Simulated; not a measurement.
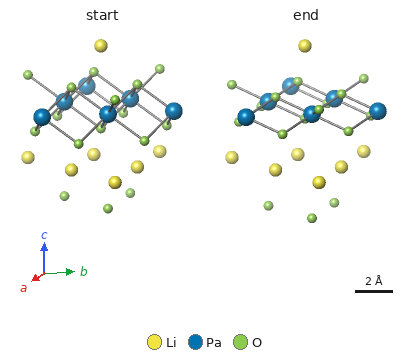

The structure of solid LiPaO$_{2}$ (built on the NaFeO2 type) (coarse preliminary run) before (left) and after (right) a relaxation, at one scale.

Style: ball-and-stick. Shown: the atoms within 5.0 Å of the atom that moves most (axes of the conventional cell (3 times the calculation's cell)), slightly off an axis. Lengths and directions refer to the drawn axes.

Computed with an electronic-structure code, DFT PBEsol, scalar-relativistic, plane waves, PAW. Settings: plane-wave cutoff 420 eV; k-point mesh 6 × 6 × 6; occupations gaussian; smearing width 0.05 eV; collinear spin; cell relaxed at fixed volume; force threshold 0.04 eV/Å; at most 40 steps.

### What changed between the two?

Over 6 accepted moves (7 points after the start) the energy falls by 266 meV per atom. Largest force component: 1.4 eV/Å at the start, 0.0099 eV/Å at the end. Pressure: −16.49 GPa at the start and 0.17 GPa at the end. The SCF was repeated once at an unchanged geometry on a basis and grid sized afresh for the cell, which shifted the energy by less than 0.05 meV per atom at most. The largest moves relative to the cell, 0.54 Å, are those of O atoms. Pa and Li stay in place. The drawn cell changes at constant volume: a = b 3.652 → 3.653 Å (0.0 %), c 19.890 → 19.883 Å (0.0 %). Among the contacts that change: O–Pa 2.491 → 2.249 Å. Among the angles between lasting bonds that change: O–Pa–O 85.7° → 71.4°, Pa–O–Pa 94.3° → 108.6°, O–Pa–O 94.3° → 108.6°. The space group stays R-3m (No. 166). The run took 33 s on 4 threads of Arm Neoverse N1 (shared host), peak memory 0.47 GiB.
